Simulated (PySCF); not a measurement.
```xyz
11

C    -2.0307   -0.2708   -0.0840
O    -0.6229   -0.3899   -0.2936
C     0.1531    0.5495    0.2284
O    -0.2278    1.4958    0.8558
Ge    2.0499    0.0530   -0.1998
Cl    2.7121   -1.2543    1.3032
H    -2.3941    0.6597   -0.5232
H    -2.2507   -0.2690    0.9847
H    -2.4876   -1.1287   -0.5696
H     2.1242   -0.6894   -1.5176
H     2.9800    1.2467   -0.2101
```

Geometry: GFN2-xTB.

The calculation used PySCF 2.14.0, B3LYP/def2-SVPD, SCF density, gas phase.

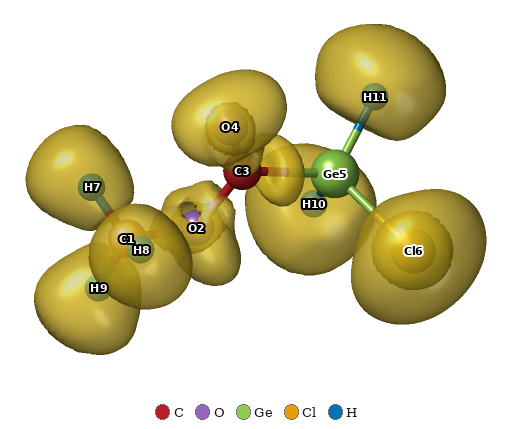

C$_{2}$H$_{5}$ClGeO$_{2}$ (SMILES CO[C](=O)[GeH2][Cl]). Isosurface of the ELF at 0.75 (yellow), seen at a tilt. Core shells and regions of very low density are left out.

Question: Where are the electrons localised?

Answer: The ELF exceeds this value in five regions around hydrogen nuclei, one lobe of the valence shell of C pointing towards Ge (polar bonds), two regions on O in which the atom's valence shell and bonds are merged and one region wrapped around Cl (its valence shell).

Values along some short contacts:
C–O (1.20 Å): the ELF peaks at about 0.85 between the atoms (a multiple bond). C–Ge (2.01 Å): the ELF peaks at about 0.95 in the valence shell of C, 0.7 Å from its nucleus, and is about 0.75 at the midpoint.

Run time: the TDDFT B3LYP/def2-SVPD run behind this (11 atoms in its input) needed 66 s of wall time on one thread of Arm Neoverse N1, with a peak memory of 0.74 GiB. The host was shared with other jobs.
